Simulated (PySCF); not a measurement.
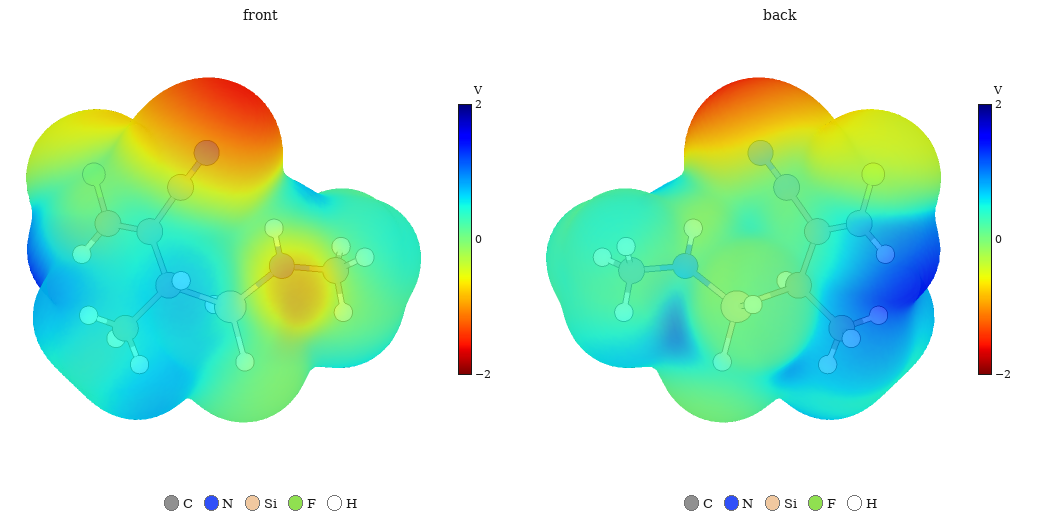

*C6H11FN2Si (SMILES CN[SiH2][C@H](C)/C(C#N)=C/F). The electrostatic potential painted on the density surface at 0.001 e/bohr³, seen from the front and from behind; red is negative and blue positive.*

Geometry: GFN2-xTB.

All numbers below come from PBE0/pcSseg-1, SCF density, gas phase, non-relativistic (PySCF).

```yaml
atoms:
  - { symbol: C, position_ang: [3.1853, 0.6633, 0.7383] }
  - { symbol: N, position_ang: [1.8036, 0.2511, 0.8194] }
  - { symbol: Si, position_ang: [0.9371, -0.3528, -0.5215] }
  - { symbol: C, position_ang: [-0.8203, -0.7868, 0.1239] }
  - { symbol: C, position_ang: [-1.5388, -1.6803, -0.8748] }
  - { symbol: C, position_ang: [-1.5619, 0.4758, 0.4185] }
  - { symbol: C, position_ang: [-1.2021, 1.1134, 1.6282] }
  - { symbol: N, position_ang: [-0.8793, 1.5881, 2.6212] }
  - { symbol: C, position_ang: [-2.4844, 1.0242, -0.3750] }
  - { symbol: F, position_ang: [-3.0864, 2.1868, -0.0779] }
  - { symbol: H, position_ang: [3.6903, 0.0509, -0.0044] }
  - { symbol: H, position_ang: [3.2875, 1.7121, 0.4450] }
  - { symbol: H, position_ang: [3.6748, 0.5243, 1.7027] }
  - { symbol: H, position_ang: [1.3131, 0.7352, 1.5579] }
  - { symbol: H, position_ang: [1.6053, -1.5799, -0.9605] }
  - { symbol: H, position_ang: [0.7533, 0.5459, -1.6758] }
  - { symbol: H, position_ang: [-0.7114, -1.3314, 1.0658] }
  - { symbol: H, position_ang: [-1.5395, -1.2400, -1.8688] }
  - { symbol: H, position_ang: [-1.0297, -2.6384, -0.9373] }
  - { symbol: H, position_ang: [-2.5710, -1.8596, -0.5748] }
  - { symbol: H, position_ang: [-2.8343, 0.6148, -1.3093] }
```

Q: Where is the surface potential most negative and most positive?

A: The most negative region (about −1.5 V) lies over N8, the most positive (about +1.4 V) over H21. N8 is a likely acceptor of a hydrogen bond.

Cost: the PBE0/pcSseg-1 NMR shielding run behind this (21 atoms in its input) took 32 s on one thread of AMD EPYC 9R45, with a peak memory of 1 GiB. The host was shared, so the time is rough.
